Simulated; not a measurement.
## Thickness series of a HfB2/SiC/ZrB2 junction

How fast does the current through HfB2/SiC/ZrB2 fall with each added layer? The lower electrode is HfB2 AlB2(0001), the upper one ZrB2 AlB2(0001); the barrier is SiC zinc blende(111) (whole bilayers). In the first transport cell, after relaxation, the nearest pair of electrode and barrier is B–Si at 2.93 Å, along the normal, too long for a bond, at the lower face and B–Si at 2.77 Å, at a slant, too long for a bond, at the upper one. A gap without bonds adds to the barrier. All share a net of side 3.15 Å, which strains the lower electrode by +0.0 %, the upper one by -0.9 % and the barrier by +1.7 %, against typed lattice constants near PBE's. The first steps treat the bulk electrodes alone.

Calculated with an electronic-structure code; PBE DFT, plane waves, PAW files, in the first sound run; inputs show where later runs differ.

## Step 1: The starting structure

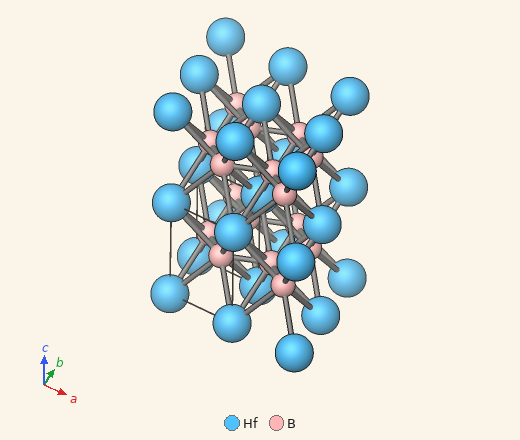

Start, viewed slightly off an axis; hafnium blue, boron pink. 2×2×2 cells are drawn. Some periodic images of atoms are drawn too.

As a file:

```cif
data_structure
_symmetry_space_group_name_H-M 'P6/mmm'
_symmetry_Int_Tables_number 191
_cell_length_a 3.1500
_cell_length_b 3.1500
_cell_length_c 3.4900
_cell_angle_alpha 90.000
_cell_angle_beta 90.000
_cell_angle_gamma 120.000
_cell_volume 29.99
loop_
_atom_site_label
_atom_site_type_symbol
_atom_site_symmetry_multiplicity
_atom_site_Wyckoff_symbol
_atom_site_fract_x
_atom_site_fract_y
_atom_site_fract_z
_atom_site_occupancy
Hf1 Hf 1 a 0.00000 0.00000 0.00000 1
B1 B 2 d 0.33333 0.66667 0.50000 1
```

## Step 2: Layer spacing of the electrode, electrode HfB2 AlB2(0001)

The electrode is held to the junction's net and relaxed along the normal; its spacing is used for the ideal lead layers.

Input file input.yaml:

```yaml
crystal:
  lattice:
    - [3.15, 0.0, 0.0]
    - [-1.575, 2.7279800219, 0.0]
    - [0.0, 0.0, 3.49]
  atoms:
    - { symbol: Hf, position: [0.0, 0.0, 0.0] }
    - { symbol: B, position: [0.3333333333, 0.6666666667, 0.5] }
    - { symbol: B, position: [0.6666666667, 0.3333333333, 0.5] }
kpoints:
  mp_grid: { grid: [12, 12, 9] }
scf:
  occupations: { method: fermi_dirac, width: 0.1 }
  max_iter: 150
hamiltonian:
  xc: pbe
relax:
  f_tol: 0.01
  max_steps: 40
  cell: { fix: [a, b, angles] }
```

Started as:

```
dft run input.yaml --threads 4 --pin off --max-ram 10240MiB --backend cpu --events-out ev --progress --plain --runs-dir out
```

Numbers of over 12 decimals in the logs are rounded to 6 here.

The log of the run:

```text
Engine: dft, aarch64-unknown-linux-gnu
Pseudopotentials: kind: paw
Pseudopotential: Hf, paw, valence charge 26, recommended cutoff 420 eV (normal), Hf.paw
Pseudopotential: B, paw, valence charge 3, recommended cutoff 420 eV (normal), B.paw
Functional definition: PBE
  parameter kappa = 0.804
  parameter beta = 0.066725
  exchange = pbe_x(kappa = kappa, mu = beta*pi^2/3)
  correlation = pbe_c(beta = beta)
Crystal: 3 atoms, lattice volume = 29.990 Å³
Basis set: ecut = 420 eV, 563 PW (Γ), exchange–correlation on 48×48×48 points (8 copies of the dense FFT grid, shifted against one another)
Bands: 20, of which v1, the nominal top of the filled ones, is band 16 counted from 1 (15 counted from 0)
Symmetry: 24 space group operations
Space group: P6/mmm (ITA 191), of the structure as read, at distance tolerance 3.1e-5 Å
k-points: 95 of 1296
Non-local potential: Hf, projectors of the file, l = 0: 3, l = 1: 2, l = 2: 2, l = 3: 3
Non-local potential: B, projectors of the file, l = 0: 2, l = 1: 2, l = 2: 1
PAW form: soft (Blöchl's): semilocal exchange-correlation on the pseudo side does not see the compensation charge
PAW one-centre angular grid: Hf, 590 points (default); XC on 64 Gauss nodes
PAW one-centre angular grid: B, 110 points (default); XC on 64 Gauss nodes
Initial density: superposition of atomic densities (neutral atoms: chi_scale 0, normalization atom), corrected by the library's trained network
Initial wavefunctions: pseudopotential atomic-orbital guess
Functional: x = pbe(κ = 0.804, μ = 0.219515), c = pbe(β = 0.066725)
SCF iter   1: F=—  HF=-16036.221709 eV  |F-HF|=—  |Δ(HF+E_count)|=         —  Δρ=1.76e-3  dr2=1.39e-3  ethr=1.77e-3  ⟨swp⟩=4.0  Hψ=7370  notcnv=0
preconditioner: auto → none  [metal: Δε(μ)=0.162 eV  Ē_g=17.427 eV  σ=0.100 eV  W_gap=0.38  n_scr=8 (ndim 8)  ℏωp=37.1 eV  f_vac=0.000  D(μ)=0.22/eV (n_scr^D=0)  sad-step TF]
SCF iter   2: F=—  HF=-16036.221406 eV  |F-HF|=—  |Δ(HF+E_count)|=   3.03e-4  Δρ=1.02e-3  dr2=5.61e-4  ethr=4.34e-6  ⟨swp⟩=2.0  Hψ=3290  notcnv=0
SCF iter   3: F=—  HF=-16036.221294 eV  |F-HF|=—  |Δ(HF+E_count)|=   1.11e-4  Δρ=5.23e-4  dr2=1.31e-4  ethr=1.75e-6  ⟨swp⟩=2.0  Hψ=3039  notcnv=0
SCF iter   4: F=—  HF=-16036.221222 eV  |F-HF|=—  |Δ(HF+E_count)|=   7.20e-5  Δρ=6.53e-5  dr2=1.52e-6  ethr=4.10e-7  ⟨swp⟩=2.0  Hψ=3424  notcnv=0
SCF iter   5: F=—  HF=-16036.221241 eV  |F-HF|=—  |Δ(HF+E_count)|=   1.85e-5  Δρ=1.65e-5  dr2=5.39e-8  ethr=4.76e-9  ⟨swp⟩=2.0  Hψ=3074  notcnv=0
SCF iter   6: F=-16036.221241 eV  HF=-16036.221241 eV  |F-HF|=3.99e-9  |Δ(HF+E_count)|=   6.04e-9  Δρ=4.04e-6  dr2=5.33e-9  ethr=1.68e-10  ⟨swp⟩=2.7  Hψ=7256  notcnv=0
SCF 1 converged in 6 iterations: F = -16036.221241 eV  dr2 = 5.33e-9
  greatest PAW one-centre occupation: 0.998 electrons in one spin orbital (limit 2), on the Hf atom at site 0 (counted from 0), in its partial waves of l = 0
relax step   1: F+E_penalty+E_count = -16036.22124090 eV  Δ(F+E_penalty+E_count) = +0.000e0 eV  max|allowed force component| = 3.701e-17 eV/Å  Δτ_max = 0.0000 Å  P = -0.962 GPa  Ω = 29.990 Å³  fix = [a, b, alpha, beta, gamma]  reactions: a -1.139, b -1.139 GPa  (6 SCF iters, dr2 threshold 1.00e-7 eV, accepted)
Crystal: 3 atoms, lattice volume = 29.918 Å³
Initial density: handed on by an earlier stage of this run
Initial wavefunctions: those handed on with the density
iter 1 solved again at ethr=7.42e-8 eV; its pass at ethr=3.10e-3 eV (dr2=2.37e-5 eV) is discarded
SCF iter   1: F=—  HF=-16036.221343 eV  |F-HF|=—  |Δ(HF+E_count)|=         —  Δρ=2.69e-4  dr2=2.70e-5  ethr=7.42e-8  ⟨swp⟩=2.2  Hψ=10232  notcnv=0
preconditioner: auto → none  [metal: Δε(μ)=0.164 eV  Ē_g=17.439 eV  σ=0.100 eV  W_gap=0.38  n_scr=8 (ndim 8)  ℏωp=37.2 eV  f_vac=0.000  D(μ)=0.22/eV (n_scr^D=0)]
SCF iter   2: F=—  HF=-16036.221354 eV  |F-HF|=—  |Δ(HF+E_count)|=   1.12e-5  Δρ=1.16e-4  dr2=4.49e-6  ethr=7.42e-8  ⟨swp⟩=2.0  Hψ=3391  notcnv=0
SCF iter   3: F=—  HF=-16036.221352 eV  |F-HF|=—  |Δ(HF+E_count)|=   1.24e-6  Δρ=5.71e-5  dr2=4.43e-7  ethr=1.40e-8  ⟨swp⟩=2.0  Hψ=3050  notcnv=0
SCF iter   4: F=-16036.221352 eV  HF=-16036.221352 eV  |F-HF|=2.66e-8  |Δ(HF+E_count)|=   1.42e-8  Δρ=2.00e-5  dr2=6.04e-8  ethr=9.37e-10  ⟨swp⟩=4.2  Hψ=6925  notcnv=0
SCF 2 converged in 4 iterations: F = -16036.221352 eV  dr2 = 6.04e-8
relax step   2: F+E_penalty+E_count = -16036.22135243 eV  Δ(F+E_penalty+E_count) = -1.115e-4 eV  max|allowed force component| = 3.701e-16 eV/Å  Δτ_max = 0.0000 Å  P = -0.414 GPa  Ω = 29.918 Å³  energy of the carried Pulay correction = +8.008e-5 eV  fix = [a, b, alpha, beta, gamma]  reactions: a -0.855, b -0.855 GPa  (4 SCF iters, dr2 threshold 3.00e-7 eV, accepted)
Crystal: 3 atoms, lattice volume = 29.949 Å³
iter 1 solved again at ethr=1.18e-8 eV; its pass at ethr=3.10e-3 eV (dr2=3.78e-6 eV) is discarded
SCF iter   1: F=—  HF=-16036.221347 eV  |F-HF|=—  |Δ(HF+E_count)|=         —  Δρ=1.04e-4  dr2=4.42e-6  ethr=1.18e-8  ⟨swp⟩=2.3  Hψ=10283  notcnv=0
preconditioner: auto → none  [metal: Δε(μ)=0.161 eV  Ē_g=17.440 eV  σ=0.100 eV  W_gap=0.38  n_scr=8 (ndim 8)  ℏωp=37.2 eV  f_vac=0.000  D(μ)=0.22/eV (n_scr^D=0)]
SCF iter   2: F=—  HF=-16036.221364 eV  |F-HF|=—  |Δ(HF+E_count)|=   1.68e-5  Δρ=4.44e-5  dr2=7.76e-7  ethr=1.18e-8  ⟨swp⟩=2.0  Hψ=3425  notcnv=0
SCF iter   3: F=-16036.221363 eV  HF=-16036.221363 eV  |F-HF|=3.07e-8  |Δ(HF+E_count)|=   2.58e-7  Δρ=2.12e-5  dr2=6.51e-8  ethr=9.37e-10  ⟨swp⟩=4.3  Hψ=6900  notcnv=0
SCF 3 converged in 3 iterations: F = -16036.221363 eV  dr2 = 6.51e-8
relax step   3: F+E_penalty+E_count = -16036.22136332 eV  Δ(F+E_penalty+E_count) = -1.088e-5 eV  max|allowed force component| = 3.793e-16 eV/Å  Δτ_max = 0.0000 Å  P = -0.653 GPa  Ω = 29.949 Å³  energy of the carried Pulay correction = +4.516e-5 eV  fix = [a, b, alpha, beta, gamma]  reactions: a -0.979, b -0.979 GPa  (3 SCF iters, dr2 threshold 3.00e-7 eV, accepted)
Initial wavefunctions: pseudopotential atomic-orbital guess (no wavefunctions were taken with the density)
iter 1 solved again at ethr=5.59e-9 eV; its pass at ethr=3.10e-3 eV (dr2=1.79e-6 eV) is discarded
SCF iter   1: F=—  HF=-16036.221296 eV  |F-HF|=—  |Δ(HF+E_count)|=         —  Δρ=2.13e-5  dr2=6.59e-8  ethr=5.59e-9  ⟨swp⟩=3.7  Hψ=13517  notcnv=0
preconditioner: auto → none  [metal: Δε(μ)=0.161 eV  Ē_g=17.439 eV  σ=0.100 eV  W_gap=0.38  n_scr=8 (ndim 8)  ℏωp=37.2 eV  f_vac=0.000  D(μ)=0.22/eV (n_scr^D=0)]
SCF iter   2: F=—  HF=-16036.221314 eV  |F-HF|=—  |Δ(HF+E_count)|=   1.81e-5  Δρ=1.00e-5  dr2=1.81e-8  ethr=2.06e-10  ⟨swp⟩=2.0  Hψ=3423  notcnv=0
SCF iter   3: F=—  HF=-16036.221314 eV  |F-HF|=—  |Δ(HF+E_count)|=  9.30e-10  Δρ=4.48e-6  dr2=3.75e-9  ethr=5.65e-11  ⟨swp⟩=2.0  Hψ=3214  notcnv=0
SCF iter   4: F=—  HF=-16036.221314 eV  |F-HF|=—  |Δ(HF+E_count)|=  6.97e-10  Δρ=7.26e-7  dr2=6.46e-11  ethr=1.17e-11  ⟨swp⟩=2.0  Hψ=3422  notcnv=0
SCF iter   5: F=-16036.221314 eV  HF=-16036.221314 eV  |F-HF|=2.18e-11  |Δ(HF+E_count)|=  2.91e-11  Δρ=2.39e-7  dr2=1.70e-11  ethr=1.00e-12  ⟨swp⟩=5.6  Hψ=8846  notcnv=0
SCF 4 converged in 5 iterations: F = -16036.221314 eV  dr2 = 1.70e-11
relax step   4: F+E_penalty+E_count = -16036.22131426 eV  Δ(F+E_penalty+E_count) = +4.906e-5 eV  max|allowed force component| = 3.793e-16 eV/Å  Δτ_max = 0.0000 Å  P = -0.655 GPa  Ω = 29.949 Å³  fix = [a, b, alpha, beta, gamma]  reactions: a -0.980, b -0.980 GPa  stress off target by 4.36e-3 GPa on what of the cell is left free  SCF on the basis re-selected at this cell (its energy is not comparable with the rows above)  (5 SCF iters)
basis re-selected at this cell: Δ(F+E_penalty+E_count) = +4.906e-5 eV, ΔP = -0.002 GPa vs the last step (what re-selecting the basis moved, of the pressure what is left beyond the Pulay correction that the steps carried, after the strain that the cell walked since its last selection, with what the two solves' SCF thresholds leave and, on support functions, any second-order correction that the steps lacked; it is no m [...]
SCF converged after 5 iterations
Free energy (F): -16036.221314 eV
Harris-Foulkes:  -16036.221314 eV  (|F-HF|=2.18e-11)
Internal energy: -16036.213710 eV  (E = F + TS)
E sigma→0 (E₀):  -16036.217512 eV
Entropy (-TS):   -0.007604 eV (-2.535 meV/atom)
Fermi energy:    20.422213 eV
--- Per-component energies (eV) ---
  E_band       = 122.994205
  E_kinetic    = 525.165461
  E_local      = -5295.998200  (includes V_loc(G=0)·N_el)
  E_nonlocal   = -1221.922815
  E_hartree    = 2522.548950
  E_xc         = -366.763995
  E_vxc        = -345.976589  (∫ρ·V_xc dr)
  E_paw        = -7085.296741  (= ΣΔE_a)
  E_vpaw       = 1416.628502  (= ΣTr[D̂ρ^β])
  E_aug_tail   = -0.000007  (compensation charges beyond the density's cutoff)
  E_ewald      = -5113.946363
  E_smearing   = -0.007604  (= −TS)
  E_closure    = -0.000000  (closes the sum)
  Σ components = -16036.221314   (vs F -16036.221314, Δ=0.00e0)
--- Forces (eV/Å), atoms counted from 1 ---
  atom   1  Hf     0.00000000     0.00000000     0.00000000
  atom   2  B     -0.00000000    -0.00000000    -0.00000000
  atom   3  B      0.00000000     0.00000000     0.00000000
  max |Σ_I F_I| component: 3.70e-17 eV/Å
--- Stress (GPa, compression-positive) ---
       -0.980466      -0.000000       0.000000
       -0.000000      -0.980466       0.000000
        0.000000       0.000000      -0.004362
  P = ⅓ Tr σ = -0.6551 GPa (-6.551 kbar)
--- Relaxed structure (3 steps of the walk, 3 accepted, 1 SCFs on fresh bases) ---
  F+E_penalty+E_count = -16036.22131426 eV   max|allowed force component| = 3.793e-16 eV/Å   (the final SCF, on the basis selected at the relaxed cell)
  cell:  # Å, volume = 29.9495 Å³
    - [3.150000, 0, 0]
    - [-1.575000, 2.727980, 0]
    - [0, 0, 3.485281]
  atoms:
    - { symbol: Hf, position: [0, 0, 0] }
    - { symbol: B, position: [0.333333, 0.666667, 0.500000] }
    - { symbol: B, position: [0.666667, 0.333333, 0.500000] }
```

The job ended after 4.7 s (4 threads of Arm Neoverse N1, shared host; peak memory 0.37 GiB; 16 s of CPU time).

Relaxation path:

```csv
step,energy less that of the first step (eV),largest force component (eV/Å),pressure (GPa),volume (Å³)
1,0.0000,0.0000,-0.96,29.99
2,-0.0001,0.0000,-0.41,29.92
3,-0.0001,0.0000,-0.65,29.95
4*,-0.0001,0.0000,-0.66,29.95
```

Relaxation steps marked * repeat the geometry before them on a plane-wave basis chosen anew for their cell, so energy and pressure can jump there.

Forces are held to the 24 operations that the run works with; a distortion that breaks them can't arise in this run.

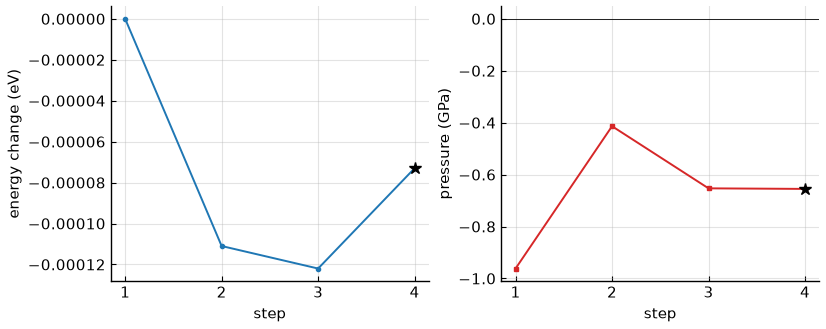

Energy and pressure along the relaxation. Stars mark steps on a basis chosen anew.

```csv
"conventional cell, symmetrised",before,after,change
a (Å),3.150,3.150,-0.0 %
b (Å),3.150,3.150,-0.0 %
c (Å),3.490,3.485,-0.1 %
volume (Å³/atom),10.00,9.98,-0.1 %
```

The relaxed structure:

```cif
data_structure
_symmetry_space_group_name_H-M 'P 1'
_symmetry_Int_Tables_number 1
_cell_length_a 3.1500
_cell_length_b 3.1500
_cell_length_c 3.4853
_cell_angle_alpha 90.000
_cell_angle_beta 90.000
_cell_angle_gamma 120.000
_cell_volume 29.95
loop_
_atom_site_label
_atom_site_type_symbol
_atom_site_fract_x
_atom_site_fract_y
_atom_site_fract_z
_atom_site_occupancy
Hf1 Hf 0.00000 0.00000 0.00000 1
B2 B 0.33333 0.66667 0.50000 1
B3 B 0.66667 0.33333 0.50000 1
```

This step gave:

```
free energy  : -16036.2213 eV
Fermi energy : 20.42 eV
pressure     : -0.6551 GPa
```

## Step 3: The strained electrode, electrode ZrB2 AlB2(0001)

System of this step: ZrB2. It takes space group P6/mmm (No. 191, hexagonal). The conventional cell has a = 3.150 Å, b = 3.150 Å, c = 3.573 Å, α = 90.00°, β = 90.00°, γ = 120.00°. Zr has 12 B at 2.55 Å nearest. Nearest to B lie 3 B at 1.82 Å and 6 Zr at 2.55 Å. Farther neighbours are not listed.

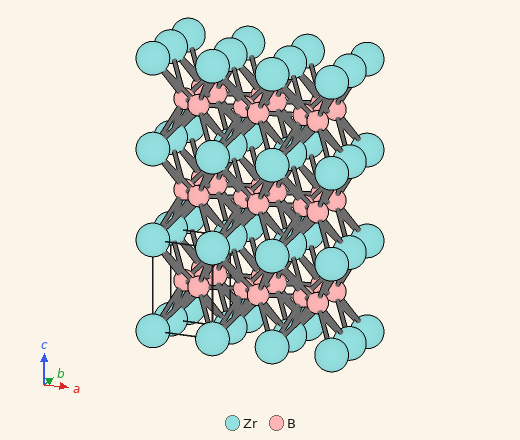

The cell of this step (zirconium light teal, boron pink). 3×2×3 cells are drawn. Some periodic images of atoms are drawn too.

The electrode is held to the junction's net and relaxed along the normal; its spacing is used for the ideal lead layers.

input.yaml, the sections that differ from step 2:

```yaml
crystal:
  lattice:
    - [3.15, 0.0, 0.0]
    - [-1.575, 2.7279800219, 0.0]
    - [0.0, 0.0, 3.5734433962]
  atoms:
    - { symbol: Zr, position: [0.0, 0.0, 0.0] }
    - { symbol: B, position: [0.3333333333, 0.6666666667, 0.5] }
    - { symbol: B, position: [0.6666666667, 0.3333333333, 0.5] }
# kpoints, scf, hamiltonian, relax: as in step 2
```

The log of the run:

```text
[...]
Crystal: 3 atoms, lattice volume = 30.707 Å³
Basis set: ecut = 420 eV, 563 PW (Γ), exchange–correlation on 48×48×48 points (8 copies of the dense FFT grid, shifted against one another)
Bands: 13, of which v1, the nominal top of the filled ones, is band 9 counted from 1 (8 counted from 0)
Symmetry: 24 space group operations
[...]
k-points: 95 of 1296
[...]
SCF iter   1: F=—  HF=-4498.722427 eV  |F-HF|=—  |Δ(HF+E_count)|=         —  Δρ=1.34e-3  dr2=3.43e-4  ethr=1.77e-3  ⟨swp⟩=4.8  Hψ=5999  notcnv=0
[...]
SCF iter   6: F=-4498.722463 eV  HF=-4498.722463 eV  |F-HF|=3.58e-8  |Δ(HF+E_count)|=   1.74e-7  Δρ=1.45e-5  dr2=4.56e-8  ethr=5.56e-10  ⟨swp⟩=2.8  Hψ=4642  notcnv=0
SCF 1 converged in 6 iterations: F = -4498.722463 eV  dr2 = 4.56e-8
[...]
relax step   1: F+E_penalty+E_count = -4498.72246342 eV  Δ(F+E_penalty+E_count) = +0.000e0 eV  max|allowed force component| = 1.480e-16 eV/Å  Δτ_max = 0.0000 Å  P = +1.357 GPa  Ω = 30.707 Å³  fix = [a, b, alpha, beta, gamma]  reactions: a +3.122, b +3.122 GPa  (6 SCF iters, dr2 threshold 1.00e-7 eV, accepted)
Crystal: 3 atoms, lattice volume = 30.421 Å³
[...]
SCF iter   6: F=-4498.723006 eV  HF=-4498.723006 eV  |F-HF|=1.82e-12  |Δ(HF+E_count)|=  3.37e-11  Δρ=1.00e-7  dr2=1.69e-12  ethr=1.00e-12  ⟨swp⟩=1.0  Hψ=3478  notcnv=0
SCF 2 converged in 6 iterations: F = -4498.723006 eV  dr2 = 1.69e-12
relax step   2: F+E_penalty+E_count = -4498.72300581 eV  Δ(F+E_penalty+E_count) = -5.424e-4 eV  max|allowed force component| = 3.084e-16 eV/Å  Δτ_max = 0.0000 Å  P = +3.532 GPa  Ω = 30.421 Å³  energy of the carried Pulay correction = +3.703e-4 eV  fix = [a, b, alpha, beta, gamma]  reactions: a +4.290, b +4.290 GPa  (6 SCF iters, dr2 threshold 3.00e-7 eV, accepted)
Crystal: 3 atoms, lattice volume = 30.559 Å³
[...]
SCF iter   6: F=-4498.723678 eV  HF=-4498.723678 eV  |F-HF|=0.00e0  |Δ(HF+E_count)|=  8.19e-12  Δρ=3.80e-8  dr2=3.17e-13  ethr=1.00e-12  ⟨swp⟩=1.0  Hψ=2850  notcnv=0
SCF 3 converged in 6 iterations: F = -4498.723678 eV  dr2 = 3.17e-13
relax step   3: F+E_penalty+E_count = -4498.72367815 eV  Δ(F+E_penalty+E_count) = -6.723e-4 eV  max|allowed force component| = 3.269e-16 eV/Å  Δτ_max = 0.0000 Å  P = +2.469 GPa  Ω = 30.559 Å³  energy of the carried Pulay correction = +1.917e-4 eV  fix = [a, b, alpha, beta, gamma]  reactions: a +3.717, b +3.717 GPa  (6 SCF iters, dr2 threshold 3.00e-7 eV, accepted)
[...]
SCF iter   8: F=-4498.723498 eV  HF=-4498.723498 eV  |F-HF|=9.09e-13  |Δ(HF+E_count)|=  9.09e-13  Δρ=1.56e-10  dr2=3.02e-18  ethr=1.00e-12  ⟨swp⟩=1.9  Hψ=3279  notcnv=0
SCF 4 converged in 8 iterations: F = -4498.723498 eV  dr2 = 3.02e-18
relax step   4: F+E_penalty+E_count = -4498.72349837 eV  Δ(F+E_penalty+E_count) = +1.798e-4 eV  max|allowed force component| = 3.824e-16 eV/Å  Δτ_max = 0.0000 Å  P = +2.463 GPa  Ω = 30.559 Å³  fix = [a, b, alpha, beta, gamma]  reactions: a +3.714, b +3.714 GPa  stress off target by 3.98e-2 GPa on what of the cell is left free  SCF on the basis re-selected at this cell (its energy is not comparable with the rows above)  (8 SCF iters)
[...]
SCF converged after 8 iterations
Free energy (F): -4498.723498 eV
[...]
Internal energy: -4498.715694 eV  (E = F + TS)
E sigma→0 (E₀):  -4498.719596 eV
Entropy (-TS):   -0.007804 eV (-2.601 meV/atom)
Fermi energy:    15.923626 eV
[...]
--- Stress (GPa, compression-positive) ---
        3.714002      -0.000000      -0.000000
       -0.000000       3.714002      -0.000000
       -0.000000      -0.000000      -0.039789
  P = ⅓ Tr σ = 2.4627 GPa (24.627 kbar)
--- Relaxed structure (3 steps of the walk, 3 accepted, 1 SCFs on fresh bases) ---
[...]
cell:  # Å, volume = 30.5586 Å³
    - [3.150000, 0, 0.0]
    - [-1.575000, 2.727980, 0.0]
    - [0.0, 0.0, 3.556168]
  atoms:
    - { symbol: Zr, position: [0, 0, 0.0] }
    - { symbol: B, position: [0.333333, 0.666667, 0.500000] }
    - { symbol: B, position: [0.666667, 0.333333, 0.500000] }
```

Wall time 4.2 s (4 threads); peak memory 0.35 GiB.

Relaxation path:

```csv
step,energy less that of the first step (eV),largest force component (eV/Å),pressure (GPa),volume (Å³)
1,0.0000,0.0000,1.36,30.71
2,-0.0005,0.0000,3.53,30.42
3,-0.0012,0.0000,2.47,30.56
4*,-0.0010,0.0000,2.46,30.56
```

Relaxation steps marked * repeat the geometry before them on a plane-wave basis chosen anew for their cell, so energy and pressure can jump there.

The run keeps the 24 symmetry operations that it works with, so distortions that break them were not tested.

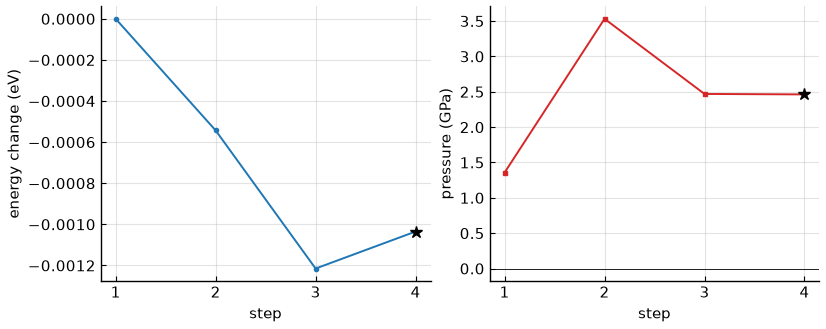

Energy and pressure along the relaxation. Stars mark steps on a basis chosen anew.

```csv
"conventional cell, symmetrised",before,after,change
a (Å),3.150,3.150,-0.0 %
b (Å),3.150,3.150,-0.0 %
c (Å),3.573,3.556,-0.5 %
volume (Å³/atom),10.24,10.19,-0.5 %
```

Final coordinates:

```xyz
3
Lattice="3.1500 0.0000 0.0000 -1.5750 2.7280 0.0000 0.0000 0.0000 3.5562" Properties=species:S:1:pos:R:3 pbc="T T T"
Zr    0.0000    0.0000    0.0000
B     0.0000    1.8187    1.7781
B     1.5750    0.9093    1.7781
```

This step gave:

```yaml
free_energy: -4498.7235 eV
fermi_energy: 15.92 eV
pressure: 2.463 GPa
```

The cell shrank by 0.5 % in volume.

(Continued in part 2 of 6.)

[Logs are printed without paths, hosts, clocks, repeated set-up lines and the standing remarks that a program may print on its own settings, such as how far it seeks lower states.]

[Hosts, paths, dates, database ids (printed as entryN), source tags and the programs' standing remarks are cut or masked in the printed files.]
